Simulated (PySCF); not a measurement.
# AtSe (doublet): what the fields show

```xyz
2

At    0.0000    0.0000   -0.7087
Se    0.0000    0.0000    1.8623
```

Core potentials replace the inner electrons of At.

Theory: PBE0/cc-pVDZ(-PP), non-relativistic Hamiltonian with scalar-relativistic core potentials where named, at a bond length of 2.571 Å in PySCF.

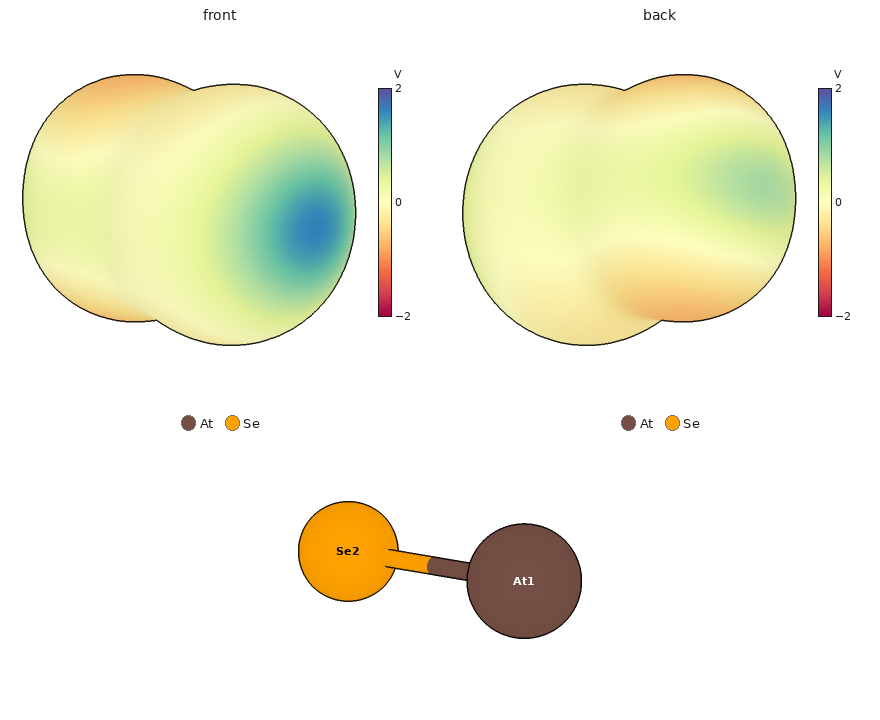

Figure 1. The molecular electrostatic potential painted on the density surface at 0.001 e/bohr³, seen from the front and from behind; red is negative and blue positive. The bare structure is drawn below in the same view.

> Where is the surface potential most negative and most positive?

The most negative region (about −0.7 V) lies over Se2, the most positive (about +1.6 V) over At1.

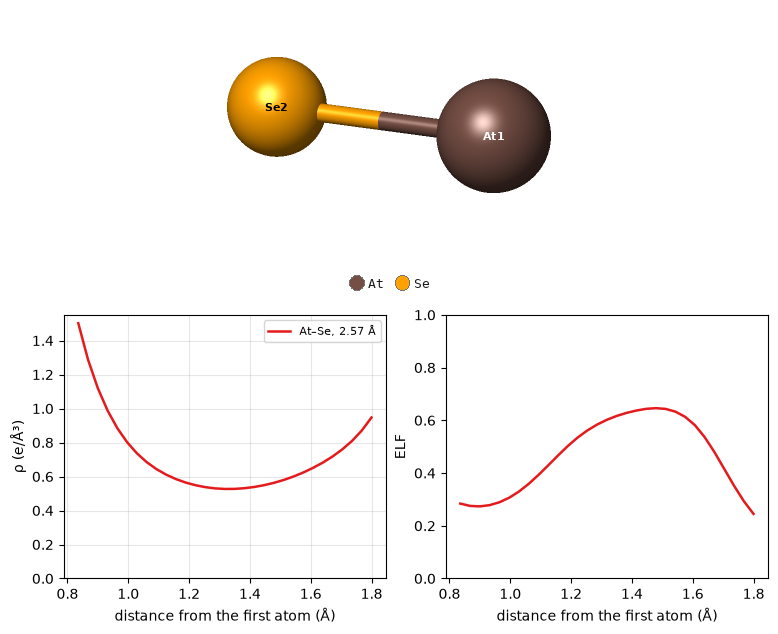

Figure 2. Electron density and ELF along straight lines between neighbouring atoms. The curves leave out the atomic cores. The structure is drawn too.

> What can be read from the curves?

At–Se (2.57 Å): ρ at the midpoint is about 0.53 e/Å³; the ELF peaks at about 0.65 between the atoms.
